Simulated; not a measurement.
# Layer-resolved density of states of F/Fe(100)

The density of states of F/Fe(100), projected onto the atoms of each layer (PBE, 5 × 5 k-points in the plane). Symbols along the top name the layers, the dashed line is the Fermi level. The brightest or darkest 1 % of values share one colour.

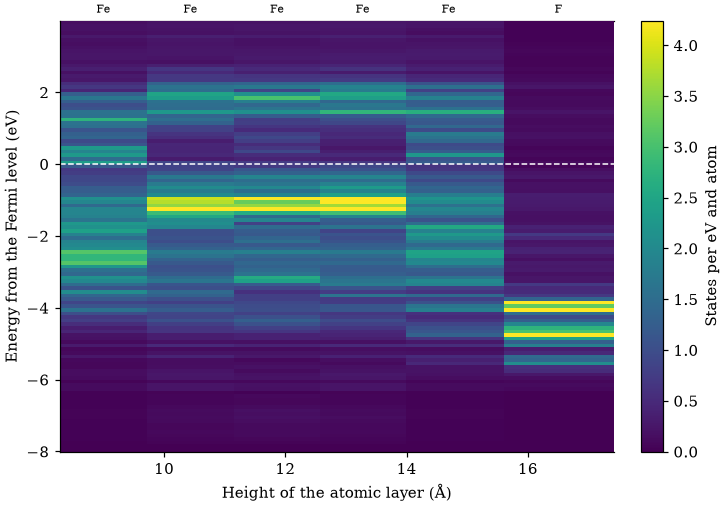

The filled F states in this window gather around −4.2 eV: 64 % of them lie within 0.75 eV of it. Within 1 eV of the Fermi level the Fe layer at 9.0 Å has the most states, 1.37 per eV and atom, and the F layer at 16.5 Å the fewest, 0.16. There is one F atom to 16.5 Å² of surface. F sits on the upper face alone, on top of metal atoms; whether it would rather sit elsewhere isn't told here. The lower face is bare.

Unless a measurement is named, the values are calculated.

Measured cost: 11 min on 4 threads of Arm Neoverse V2, shared host (relaxation of atoms and DOS, PBE, spin-polarised, Fe10F, 22 atoms, k-mesh 5×5×1, cutoff 420 eV).
